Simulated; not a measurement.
# C2H3AlCl2: what the fields show

```xyz
8

C     0.3844    0.2637    1.2466
C    -0.6337   -0.0403    0.4095
Al   -0.4845    0.2658   -1.4944
Cl   -2.0308   -0.2040   -2.8489
Cl    1.2927    1.1045   -2.2686
H     1.3337    0.6968    0.8814
H     0.3237    0.0954    2.3378
H    -1.5543   -0.4711    0.8473
```

The calculation used RKS PBE-D4/def2-SVP.

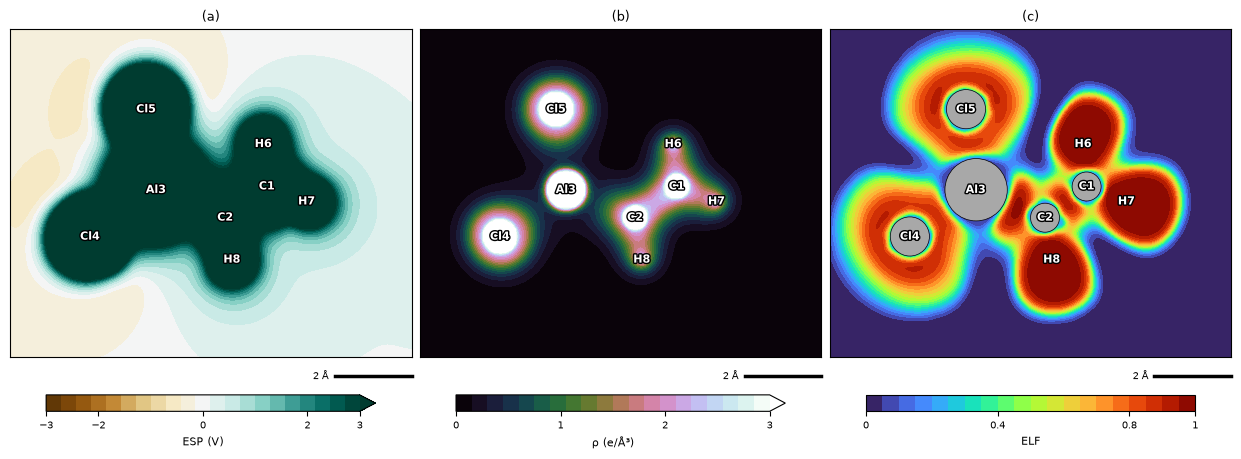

Figure 1. (a) electrostatic potential; (b) electron density; (c) electron localisation function on the molecular plane. Grey discs cover the atomic cores in the ELF map.

Q: Interpret the plot.

A:
- The section cuts through C, Al, Cl and H sites.
- C–C (1.35 Å): ρ at the midpoint is about 2.2 e/Å³; the ELF peaks at about 0.90 between the atoms: localised, covalent bonding.
- C–Al (1.93 Å): ρ is about 0.73 e/Å³ halfway; the ELF peaks at about 1 between the atoms, as expected for a shared but strongly polarised pair.
- Al–Cl (2.11 Å): the density is about 0.69 e/Å³ at the midpoint; the ELF peaks at about 0.85 in the valence shell of Cl, 0.9 Å from its nucleus, and is about 0.80 at the midpoint.
- C–H (1.11 Å): the density is about 1.9 e/Å³ at the midpoint; the ELF climbs to about 1 towards the hydrogen, as it does in any bond to H; a covalent bond by its length.
- The ELF also peaks beside Cl4 and Cl5, away from the bonds: lone-pair regions.
- In this plane, outside the dense part of the molecule, the potential is most negative (−0.6 V) near Cl5.

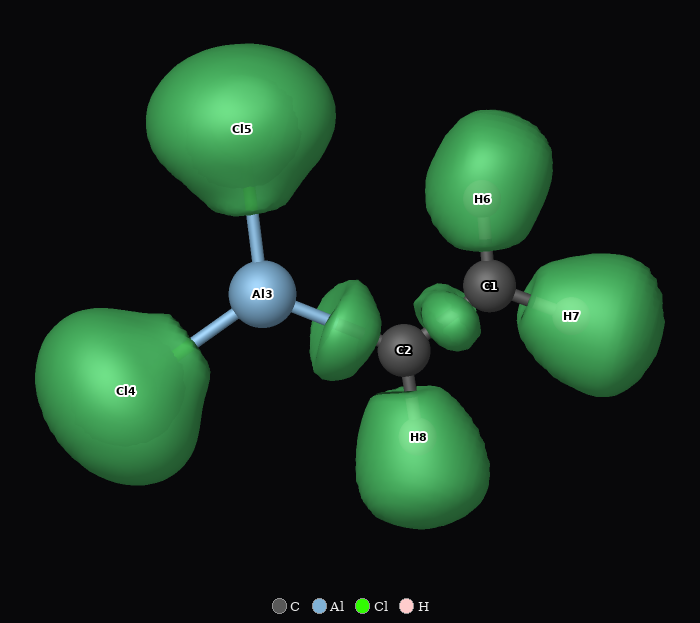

Figure 2. Isosurface of the ELF at 0.8 (green), seen across its widest extent. Core shells and regions of very low density are left out.

Q: Describe the localisation domains.

A: The surface consists of one region between bonded Al–C atoms (shared pairs), one region between bonded C–C atoms (shared pairs), three regions around hydrogen nuclei and two regions on Cl in which the atom's valence shell and bonds are merged.

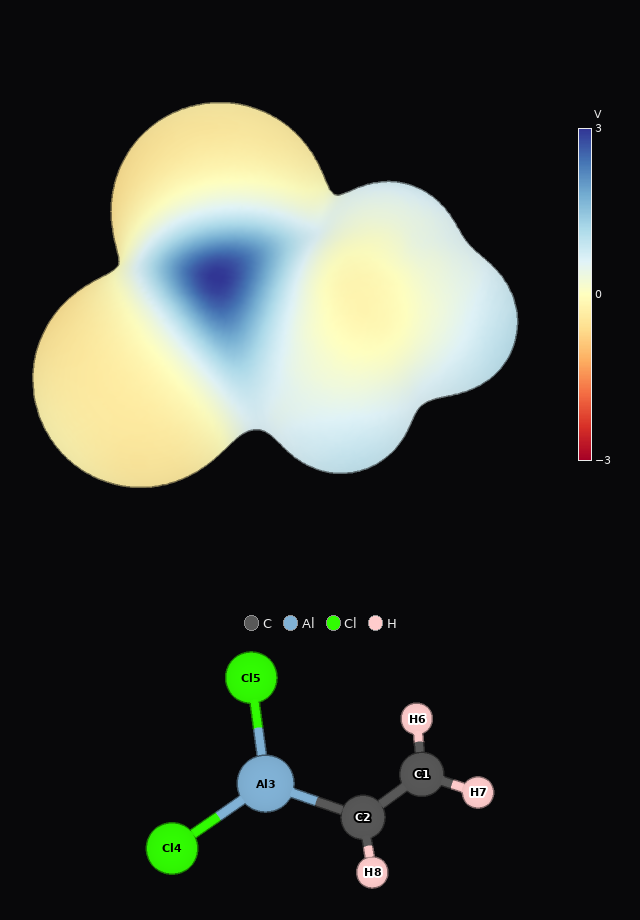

Figure 3. The electrostatic potential painted on the density surface at 0.002 e/bohr³, seen at a tilt; red is negative and blue positive. The bare structure is drawn below in the same view.

Q: Describe the electrostatic potential map.

A: The most negative region (about −0.6 V) lies over Cl4 and Cl5, the most positive (about +2.9 V) over Al3.

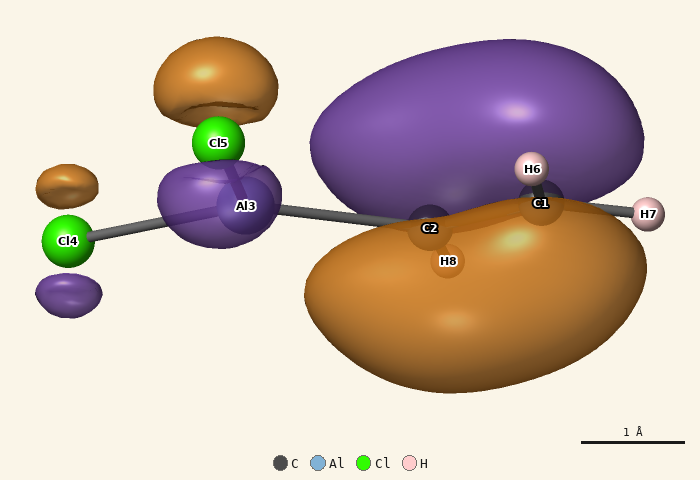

Figure 4. The HOMO at ±0.1 Å⁻³ᐟ² (orange and purple are the two phases), seen from one side.

Q: What is the character of this orbital?

A: Its weight (Hirshfeld) is mainly on C2 (about 40 %) and C1 (about 40 %); it changes sign across the molecular plane (π type); π-bonding across C1–C2. Its energy is −7.25 eV.

Time and hardware: the PBE-D4/def2-SVP relaxation behind this (8 atoms in its input) took 46 s (wall time) on 2 threads of Arm Neoverse V2, with a peak memory of 0.14 GiB. Launch command: `dft run input.yaml --threads 2 --pin off --max-ram 3072MiB --backend cpu --events-out ev --progress --plain --runs-dir out`. The host was shared with other jobs. The program was a development build.
